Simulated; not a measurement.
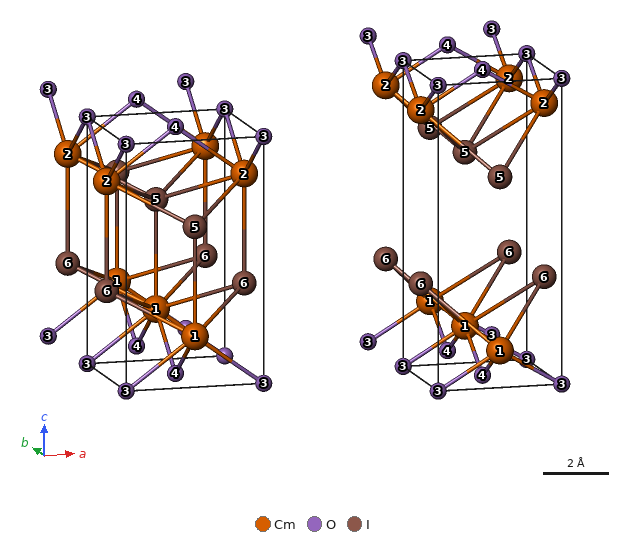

Two geometries of a crystal of CmIO (built on the PbFCl type) (coarse preliminary run), drawn at one scale. One is the start of a relaxation, the other its converged end. The picture is a ball-and-stick view of the cell of the calculation, repeated 1 × 2 × 1 with one cell outlined, seen slightly off an axis.

Theory: DFT PBEsol, scalar-relativistic, plane waves, PAW. (plane-wave cutoff 420 eV; k-point mesh 4 × 4 × 4; occupations gaussian; smearing width 0.05 eV; collinear spin; cell relaxed at fixed volume; force threshold 0.04 eV/Å; at most 40 steps)

Which geometry has the lower energy?

Answer. The right one is the relaxed one. The energy falls by 785 meV per atom in 10 accepted moves (12 points after the start). The largest force component goes from 5 to 0.026 eV/Å. Pressure: −13.55 GPa at the start and −0.50 GPa at the end. The SCF was repeated twice at an unchanged geometry on a basis and grid sized afresh for the cell, which shifted the energy by 22.6 meV per atom at most. The largest moves relative to the cell, 0.82 Å, are those of Cm1 and Cm2. Cm1 goes along −c. By element the largest moves are Cm 0.82 Å, I 0.38 Å. O stays in place. The drawn cell changes at constant volume: a = b 4.430 → 3.980 Å (−10.2 %), c 7.810 → 9.674 Å (+23.9 %). Near-neighbour distances that change, for instance: Cm1–I5 3.467 → 5.493 Å, Cm1–O3 2.737 → 2.310 Å, Cm1–I6 3.329 → 3.360 Å. Bonds break: Cm1–I5 (3.47 → 5.49 Å), Cm2–I6 (3.47 → 5.49 Å). Bond angles that change, for instance: Cm2–I5–Cm2 140.4° → 113.8°, Cm1–O3–Cm1 108.1° → 119.0°, Cm2–I5–Cm2 83.4° → 72.6°. The space group stays P4/nmm (No. 129). The run may lie on a higher electronic state than the lowest, so the end point isn't shown to be the ground-state structure.

The PBEsol fixed-volume relaxation behind this (6 atoms in its input) took 2.7 min of wall time on 4 threads (processor not recorded). The program was a development build.
